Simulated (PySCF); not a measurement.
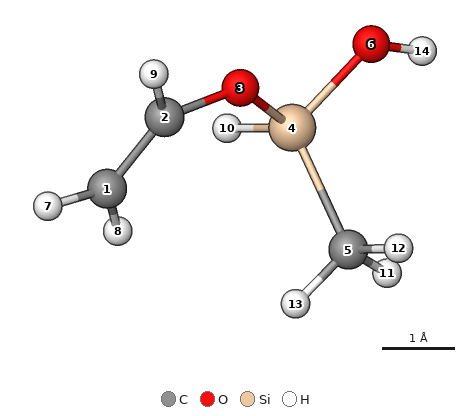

*The structure as given in the input (ball-and-stick view, seen at a tilt; atoms are numbered from 1 in the order of the input).*

Bond lengths as drawn: C–C 1.32 Å, C–H 1.07 to 1.09 Å, C–O 1.34 Å, C–Si 1.90 Å, H–O 0.95 Å, H–Si 1.46 Å and O–Si 1.62 to 1.63 Å.

# C3H8O2Si: NMR shielding calculation

C3H8O2Si, computed with GIAO OLYP/6-31G* NMR shielding, non-relativistic, IEF-PCM methanol (PySCF 2.14.0).

The geometry comes from this level: GFN2-xTB. It belongs to a series of runs on one base structure; here: solvent methanol; OLYP/6-31G*; grid level 1; level_shift 0.2. Figures and captions count atoms from 1; the log counts them from 0 in places.

### The input
```
{"job": {"kind": "nmr", "xc": "OLYP", "basis": "6-31G*", "solvent": "methanol", "pop": false, "grid": 1, "scf": {"level_shift": 0.2}}, "charge": 0, "multiplicity": 1}
C      2.287124     0.424617     0.065818
C      1.722605    -0.601656     0.677429
O      0.487637    -1.076141     0.472968
Si    -0.747581    -0.586106    -0.464106
C     -1.446492     1.097075     0.074063
O     -1.771693    -1.807600    -0.157172
H      3.290669     0.721849     0.303115
H      1.765020     0.987130    -0.686926
H      2.249513    -1.173405     1.434055
H     -0.376369    -0.574630    -1.880396
H     -2.314924     1.379869    -0.513870
H     -1.751685     1.073251     1.117765
H     -0.715116     1.892709    -0.028247
H     -2.679385    -1.757434    -0.436663
```

The first line tells a small driver script what to run in PySCF; the rest is the geometry in Å.

Machine: 1 CPU thread, shared host.

Launch command:
```bash
OMP_NUM_THREADS=1 python <driver script> task.json out
```

### Log
```
final grid: 52088 points
cycle   1  E = -558.8088701272  dE =  6.738e-01  |g| = 9.638e-01  |ddm| = 3.330e+00
cycle   2  E = -558.7398329408  dE =  6.904e-02  |g| = 1.187e+00  |ddm| = 1.504e+00
cycle   3  E = -558.9855477017  dE = -2.457e-01  |g| = 2.171e-01  |ddm| = 5.965e-01
cycle   4  E = -558.9962145968  dE = -1.067e-02  |g| = 4.267e-02  |ddm| = 1.782e-01
cycle   5  E = -558.9966496575  dE = -4.351e-04  |g| = 1.158e-02  |ddm| = 5.351e-02
cycle   6  E = -558.9966770050  dE = -2.735e-05  |g| = 6.360e-03  |ddm| = 1.483e-02
cycle   7  E = -558.9966838976  dE = -6.893e-06  |g| = 2.189e-03  |ddm| = 4.269e-03
cycle   8  E = -558.9966848310  dE = -9.334e-07  |g| = 5.669e-04  |ddm| = 1.627e-03
cycle   9  E = -558.9966848974  dE = -6.640e-08  |g| = 9.087e-05  |ddm| = 4.894e-04
cycle  10  E = -558.9966848999  dE = -2.441e-09  |g| = 3.871e-05  |ddm| = 1.432e-04
cycle  11  E = -558.9966849003  dE = -4.466e-10  |g| = 8.219e-06  |ddm| = 4.442e-05
level shift removed, Fock matrix diagonalised once more
converged SCF energy = -558.9966849003

GIAO shielding tensors (ppm)
atom      isotropic    diamagn.    paramagn.     s11        s22        s33       span
  0 C      108.481     261.184    -152.703     30.705    129.057    165.680    134.975
  1 C       57.808     246.707    -188.899    -31.016     85.317    119.124    150.140
  2 O      210.013     394.363    -184.349    166.908    201.514    261.618     94.709
  3 Si     413.153     881.759    -468.606    378.348    421.855    439.255     60.906
  4 C      191.592     254.307     -62.715    185.186    188.218    201.372     16.186
  5 O      297.238     389.355     -92.117    266.443    299.995    325.275     58.832
  6 H       28.441      29.531      -1.090     26.980     27.459     30.885      3.904
  7 H       28.251      34.954      -6.702     25.663     27.138     31.953      6.291
  8 H       25.873      27.746      -1.874     22.371     27.436     27.810      5.439
  9 H       26.589      31.644      -5.055     23.376     24.391     32.001      8.625
 10 H       32.366      30.536       1.830     28.656     29.693     38.749     10.093
 11 H       32.373      31.646       0.728     28.763     29.901     38.456      9.692
 12 H       32.042      32.769      -0.727     27.449     30.715     37.962     10.513
 13 H       30.809      28.156       2.653     22.937     26.015     43.475     20.538
```

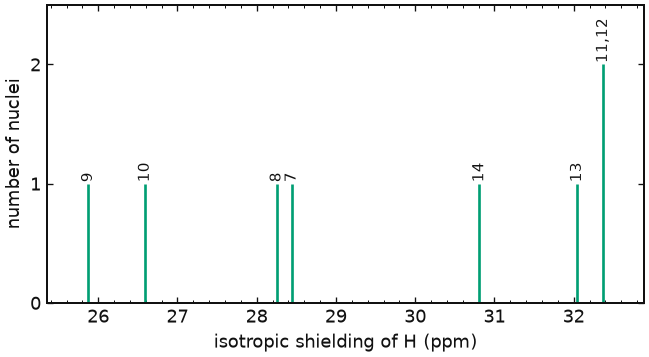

*Isotropic shieldings of the hydrogen nuclei in this fixed geometry, labelled by atom number; shielding grows to the right, so chemical shift grows to the left.*

The least shielded is H9 (25.9 ppm), the most shielded H12 (32.4 ppm).

### Key numbers

```tsv
quantity	value
outcome	converged
total energy	−558.996685 hartree
HOMO	−5.28 eV
LUMO	0.31 eV
dipole moment	2.58 D
isotropic shielding, C	57.8 to 191.6 ppm
isotropic shielding, O	210.0 to 297.2 ppm
isotropic shielding, Si	413.2 ppm
isotropic shielding, H	25.9 to 32.4 ppm
wall time	5.6 s
peak memory	0.66 GiB
```

### Notes

Settings chosen away from the usual ones: solvent methanol; OLYP/6-31G*; grid level 1; level_shift 0.2.

Hardware used: one thread of Arm Neoverse V1. The machine was shared with other jobs.
